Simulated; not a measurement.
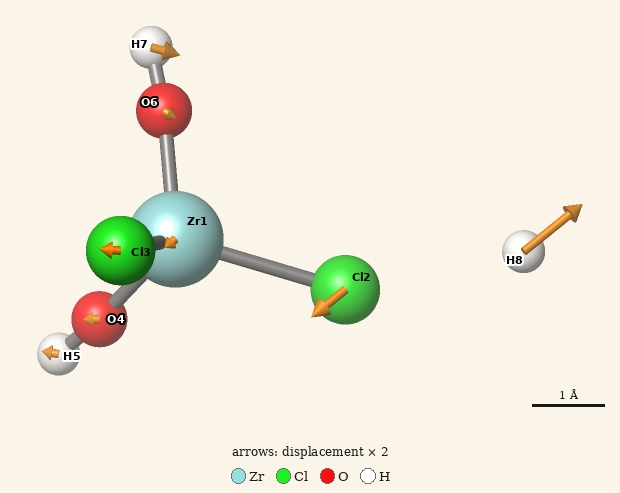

This is a relaxation of ZrH₃O₂Cl₂ (multiplicity 2). The starting structure is drawn; orange arrows show the displacements, 2 times their true length. The two geometries are superimposed by the best rigid fit.

The picture is a ball-and-stick view, seen face on.

The run prepares an end point of a later path (reaction) calculation, from a guessed geometry.

All numbers below come from UKS PBE0-D4/def2-SVP. (collinear spin; force threshold 0.03 eV/Å; at most 50 steps)

**What happened in the run?**

The atom that moves furthest after the best rigid fit is H8 (0.55 Å). Largest moves by element: H 0.55 Å, Cl 0.32 Å, O 0.12 Å, Zr 0.10 Å. Near-neighbour distances that change, for instance: Zr1–Cl2 2.481 → 2.364 Å, Zr1–Cl3 2.357 → 2.364 Å, Zr1–O4 1.888 → 1.893 Å. Over 8 geometry steps the energy falls by 2.70 kcal/mol. The largest force component goes from 1.4 to 0.0075 eV/Å. The run took 27 s on 4 threads of AMD EPYC 7B13 (Zen 3), on a shared host, peak memory 0.4 GiB.

Limits of the set-up: the start holds two separate molecules, 2.6 Å apart at their closest, whose relative position is a soft coordinate.
